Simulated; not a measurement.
**Geometry relaxation of CrCl2O2**

System: CrCl2O2.
Method: HF/6-31G*, RHF.

The geometry comes from this level: PBE0-D4/def2-TZVP. Figures and captions count atoms from 1; the log counts them from 0 in places.

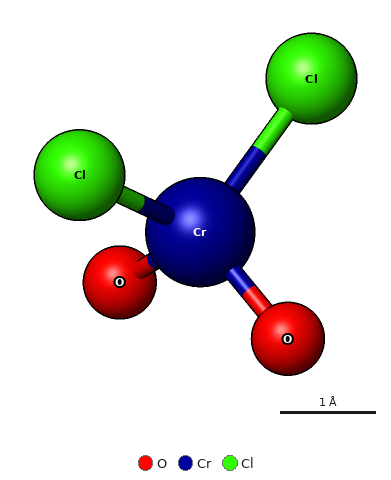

The structure as given in the input (ball-and-stick view, seen at a tilt). Sticks mark near contacts.

The input
```yaml
crystal:
  periodic: [false, false, false]
  atoms:
    - symbol: O
      position_ang: [0.374570, -0.043450, 1.565000]
    - symbol: Cr
      position_ang: [0.078670, -0.072270, 0.057880]
    - symbol: O
      position_ang: [0.938460, -1.162700, -0.599050]
    - symbol: Cl
      position_ang: [-1.956170, -0.516920, -0.242370]
    - symbol: Cl
      position_ang: [0.564460, 1.795340, -0.781470]
basis:
  gaussian:
    orbitals: "6-31G*"
hamiltonian:
  xc: hf
relax:
  f_tol: 0.002
output:
  orbitals: {seedname: orbitals}
```

Hardware: 1 thread of Arm Neoverse V2, 24 GiB of memory available, shared host.

Run as:
```bash
dft run run.yaml --threads 1 --pin off --max-ram 3480MiB --events-out events.jsonl --progress --plain --runs-dir runs
```

Log
```
The last accepted step is kept in runs//last_step.txt (removed where the run ends without a failure and the disk answers)
Functional definition: HF
  name "HF"
  exchange = exact_x
  correlation = 0
1027 factors; integrals over basis functions are off by at most 2.9e-4 eV
mean field evaluation 1: about -57432.2316 eV, gradient 1.2e2 eV
mean field evaluation 2: about -57432.2955 eV, gradient 1.2e2 eV
mean field evaluation 4: about -57455.2789 eV, gradient 6.8e1 eV
mean field evaluation 8: about -57461.7262 eV, gradient 8.3e-1 eV
mean field evaluation 16: about -57461.7432 eV, gradient 1.7e-5 eV
mean field evaluation 32: about -57438.8170 eV, gradient 7.7e1 eV
mean field evaluation 64: about -57454.2046 eV, gradient 1.7e1 eV
mean field evaluation 96: about -57452.8256 eV, gradient 6.5e0 eV
mean field evaluation 128: about -57412.7489 eV, gradient 1.6e2 eV
mean field evaluation 160: about -57441.5916 eV, gradient 5.5e0 eV
mean field -57461.74318901 eV, -2111.6801132278 hartree, gradient 2.0e-5 eV, S^2 0.000000; 0 other end points of the search recorded, 0 dependent functions left out
the calculation of the forces begins
reference -57461.74318901 eV, -2111.6801132278 hartree; 37, 37 occupied and 67, 67 virtual orbitals, 1027 factors
relax step   1: F+E_penalty+E_count = -57461.74318901 eV  Δ(F+E_penalty+E_count) = +0.000e0 eV  max|allowed force component| = 3.768e0 eV/Å  Δτ_max = 0.0000 Å  (275 SCF iters, accepted)
these checks for a lower state are left out or cut short: starts, cluster_reference, orbital_swaps, neighbouring_geometries, increment
1027 factors; integrals over basis functions are off by at most 3.0e-4 eV
mean field evaluation 192: about -57461.9347 eV, gradient 5.1e-4 eV
mean field -57461.93466353 eV, -2111.6871497864 hartree, gradient 2.1e-5 eV, S^2 0.000000; 0 other end points of the search recorded, 0 dependent functions left out
the calculation of the forces begins
reference -57461.93466353 eV, -2111.6871497864 hartree; 37, 37 occupied and 67, 67 virtual orbitals, 1027 factors
relax step   2: F+E_penalty+E_count = -57461.93466353 eV  Δ(F+E_penalty+E_count) = -1.915e-1 eV  max|allowed force component| = 1.310e0 eV/Å  Δτ_max = 0.0309 Å  (89 SCF iters, accepted)
these checks for a lower state are left out or cut short: starts, cluster_reference, orbital_swaps, neighbouring_geometries, increment
1027 factors; integrals over basis functions are off by at most 3.0e-4 eV
mean field -57461.95890072 eV, -2111.6880404867 hartree, gradient 2.3e-5 eV, S^2 0.000000; 0 other end points of the search recorded, 0 dependent functions left out
the calculation of the forces begins
reference -57461.95890072 eV, -2111.6880404867 hartree; 37, 37 occupied and 67, 67 virtual orbitals, 1027 factors
relax step   3: F+E_penalty+E_count = -57461.95890072 eV  Δ(F+E_penalty+E_count) = -2.424e-2 eV  max|allowed force component| = 1.767e-1 eV/Å  Δτ_max = 0.0178 Å  (68 SCF iters, accepted)
these checks for a lower state are left out or cut short: starts, cluster_reference, orbital_swaps, neighbouring_geometries, increment
1027 factors; integrals over basis functions are off by at most 3.0e-4 eV
mean field -57461.95933245 eV, -2111.6880563525 hartree, gradient 1.4e-5 eV, S^2 0.000000; 0 other end points of the search recorded, 0 dependent functions left out
the calculation of the forces begins
reference -57461.95933245 eV, -2111.6880563525 hartree; 37, 37 occupied and 67, 67 virtual orbitals, 1027 factors
relax step   4: F+E_penalty+E_count = -57461.95933245 eV  Δ(F+E_penalty+E_count) = -4.317e-4 eV  max|allowed force component| = 4.986e-2 eV/Å  Δτ_max = 0.0014 Å  (62 SCF iters, accepted)
these checks for a lower state are left out or cut short: starts, cluster_reference, orbital_swaps, neighbouring_geometries, increment
1027 factors; integrals over basis functions are off by at most 3.0e-4 eV
mean field -57461.95949764 eV, -2111.6880624231 hartree, gradient 1.6e-5 eV, S^2 0.000000; 0 other end points of the search recorded, 0 dependent functions left out
the calculation of the forces begins
reference -57461.95949764 eV, -2111.6880624231 hartree; 37, 37 occupied and 67, 67 virtual orbitals, 1027 factors
relax step   5: F+E_penalty+E_count = -57461.95949764 eV  Δ(F+E_penalty+E_count) = -1.652e-4 eV  max|allowed force component| = 4.509e-3 eV/Å  Δτ_max = 0.0026 Å  (66 SCF iters, accepted)
these checks for a lower state are left out or cut short: starts, cluster_reference, orbital_swaps, neighbouring_geometries, increment
1027 factors; integrals over basis functions are off by at most 3.0e-4 eV
mean field -57461.95949858 eV, -2111.6880624579 hartree, gradient 8.0e-5 eV, S^2 0.000000; 0 other end points of the search recorded, 0 dependent functions left out
the calculation of the forces begins
reference -57461.95949858 eV, -2111.6880624579 hartree; 37, 37 occupied and 67, 67 virtual orbitals, 1027 factors
relax step   6: F+E_penalty+E_count = -57461.95949858 eV  Δ(F+E_penalty+E_count) = -9.467e-7 eV  max|allowed force component| = 2.247e-3 eV/Å  Δτ_max = 0.0003 Å  (81 SCF iters, accepted)
these checks for a lower state are left out or cut short: starts, cluster_reference, orbital_swaps, neighbouring_geometries, increment
1027 factors; integrals over basis functions are off by at most 3.0e-4 eV
mean field evaluation 224: about -57461.9595 eV, gradient 5.7e-3 eV
mean field -57461.95949889 eV, -2111.6880624693 hartree, gradient 3.1e-5 eV, S^2 0.000000; 0 other end points of the search recorded, 0 dependent functions left out
the calculation of the forces begins
reference -57461.95949889 eV, -2111.6880624693 hartree; 37, 37 occupied and 67, 67 virtual orbitals, 1027 factors
relax step   7: F+E_penalty+E_count = -57461.95949889 eV  Δ(F+E_penalty+E_count) = -3.103e-7 eV  max|allowed force component| = 7.619e-6 eV/Å  Δτ_max = 0.0001 Å  (54 SCF iters, accepted)
1027 factors; integrals over basis functions are off by at most 3.0e-4 eV
mean field evaluation 256: about -57440.7549 eV, gradient 7.5e1 eV
mean field evaluation 288: about -57424.1817 eV, gradient 1.4e2 eV
mean field evaluation 320: about -57451.5566 eV, gradient 2.2e1 eV
mean field evaluation 352: about -57394.6820 eV, gradient 1.9e2 eV
```

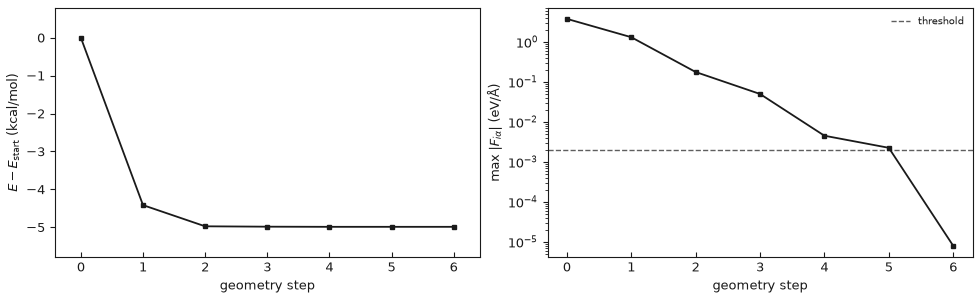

Progress of the relaxation, step by step (the first geometry is step 0 here and step 1 in the log).

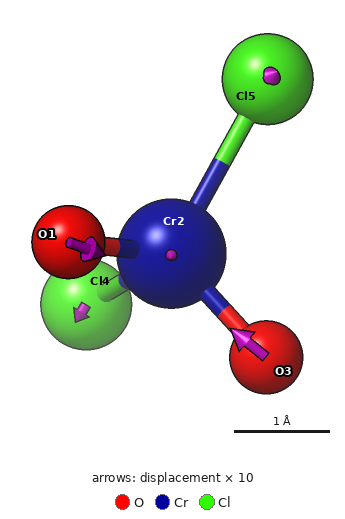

The starting structure with the displacements as pink arrows, magnified 10 times (ball-and-stick view, seen at a tilt). The two geometries are laid on each other by the best rigid fit. The largest moves after the best rigid fit, 0.050 Å, are those of O1 and O3. By element the largest moves are O 0.050 Å, Cl 0.023 Å, Cr 0.010 Å. Among the contacts that change: Cr2–O3 1.536 → 1.483 Å, Cr2–Cl4 2.104 → 2.121 Å. The energy falls by 4.99 kcal/mol in 6 geometry steps. The largest force component goes from 3.8 to under 0.0001 eV/Å. (Atoms are counted from 1 in the order of the input.)

```
mean field -57461.95949889 eV, -2111.6880624693 hartree, gradient 3.1e-5 eV, S^2 0.000000; 1 other end points of the search recorded, 0 dependent functions left out
the calculation of the forces begins
reference -57461.95949889 eV, -2111.6880624693 hartree; 37, 37 occupied and 67, 67 virtual orbitals, 1027 factors
Total energy: -57461.95949889 eV, -2111.6880624693 hartree
Atom 0 at     0.375416    -0.055661     1.516586 Å, force     0.000000    -0.000002    -0.000006 eV/Å
Atom 1 at     0.084864    -0.077955     0.062430 Å, force     0.000006    -0.000005     0.000005 eV/Å
Atom 2 at     0.917858    -1.132343    -0.565165 Å, force    -0.000002     0.000003     0.000004 eV/Å
Atom 3 at    -1.964489    -0.537002    -0.234152 Å, force    -0.000008    -0.000003    -0.000000 eV/Å
Atom 4 at     0.586341     1.802960    -0.779710 Å, force     0.000004     0.000007    -0.000003 eV/Å
Dipole moment:     0.037166    -0.034141     0.027342 e Å
```

Trajectory as extended XYZ (Å, eV, eV/Å), 7 frames, from step=1 to step=7
```
5
Properties=species:S:1:pos:R:3:forces:R:3 step=1 energy=-57461.74319
O     0.3746   -0.0435    1.5650   -0.7458  -0.0655  -3.7682
Cr    0.0787   -0.0723    0.0579    2.9921  -2.7486   2.2007
O     0.9385   -1.1627   -0.5990   -2.1540   2.7294   1.6353
Cl   -1.9562   -0.5169   -0.2424   -0.1279  -0.0327  -0.0164
Cl    0.5645    1.7953   -0.7815    0.0357   0.1174  -0.0514
5
Properties=species:S:1:pos:R:3:forces:R:3 step=2 energy=-57461.93466
O     0.3731   -0.0490    1.5347   -0.2115  -0.0749  -1.3101
Cr    0.0853   -0.0784    0.0628    1.0042  -0.9223   0.7384
O     0.9242   -1.1428   -0.5802   -0.7165   0.9274   0.6276
Cl   -1.9562   -0.5252   -0.2381   -0.1161  -0.0367  -0.0113
Cl    0.5735    1.7954   -0.7791    0.0400   0.1065  -0.0446
5
Properties=species:S:1:pos:R:3:forces:R:3 step=3 energy=-57461.95890
O     0.3732   -0.0531    1.5173    0.0711  -0.0507   0.1149
Cr    0.0868   -0.0797    0.0638   -0.1767   0.1623  -0.1299
O     0.9167   -1.1318   -0.5684    0.0985  -0.1050   0.0098
Cl   -1.9634   -0.5374   -0.2337    0.0089   0.0016   0.0015
Cl    0.5867    1.8020   -0.7791   -0.0018  -0.0082   0.0038
5
Properties=species:S:1:pos:R:3:forces:R:3 step=4 energy=-57461.95933
O     0.3740   -0.0538    1.5178    0.0298  -0.0326  -0.0007
Cr    0.0859   -0.0789    0.0632   -0.0499   0.0458  -0.0367
O     0.9174   -1.1325   -0.5678    0.0199  -0.0130   0.0372
Cl   -1.9636   -0.5370   -0.2339    0.0003   0.0001   0.0000
Cl    0.5863    1.8021   -0.7793   -0.0002  -0.0003   0.0001
5
Properties=species:S:1:pos:R:3:forces:R:3 step=5 energy=-57461.95950
O     0.3753   -0.0556    1.5165    0.0005  -0.0001   0.0023
Cr    0.0848   -0.0779    0.0624    0.0021  -0.0019   0.0015
O     0.9178   -1.1322   -0.5652    0.0014  -0.0017  -0.0009
Cl   -1.9643   -0.5371   -0.2341   -0.0045  -0.0005  -0.0009
Cl    0.5865    1.8028   -0.7796    0.0005   0.0041  -0.0020
5
Properties=species:S:1:pos:R:3:forces:R:3 step=6 energy=-57461.95950
O     0.3755   -0.0557    1.5166   -0.0004   0.0002  -0.0013
Cr    0.0849   -0.0780    0.0625   -0.0007   0.0007  -0.0005
O     0.9179   -1.1324   -0.5651   -0.0008   0.0010   0.0004
Cl   -1.9646   -0.5370   -0.2342    0.0022   0.0002   0.0005
Cl    0.5863    1.8030   -0.7798   -0.0003  -0.0021   0.0010
5
Properties=species:S:1:pos:R:3:forces:R:3 step=7 energy=-57461.95950
O     0.3754   -0.0557    1.5166    0.0000   0.0000   0.0000
Cr    0.0849   -0.0780    0.0624    0.0000   0.0000   0.0000
O     0.9179   -1.1323   -0.5652    0.0000   0.0000   0.0000
Cl   -1.9645   -0.5370   -0.2342    0.0000   0.0000   0.0000
Cl    0.5863    1.8030   -0.7797    0.0000   0.0000   0.0000
```

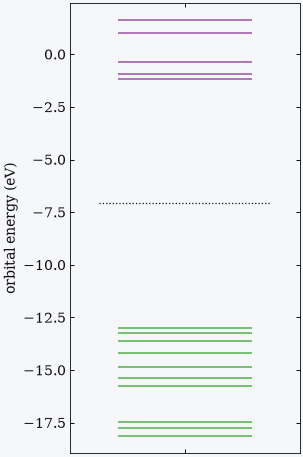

Orbital energies near the frontier; the dotted line parts filled from empty levels, and levels within 0.02 eV of each other stand side by side. Highest filled −12.99 eV, lowest empty −1.19 eV, 11.80 eV apart.

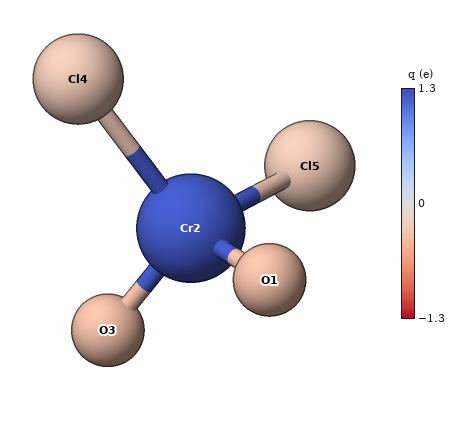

Mulliken charges, as the colour of each atom (ball-and-stick view, seen at a tilt; atoms are numbered from 1 in the order of the input). By element: O −0.35, Cr +1.19 and Cl −0.25 e.

Results in brief

- outcome: converged
- total energy: −2111.688062 hartree
- basis functions: 104
- largest force: 0.000 eV/Å
- SCF solution under orbital rotations: stable
- HOMO: −12.99 eV
- LUMO: −1.19 eV
- dipole moment: 0.28 D
- wall time: 32 s
- peak memory: 0.29 GiB
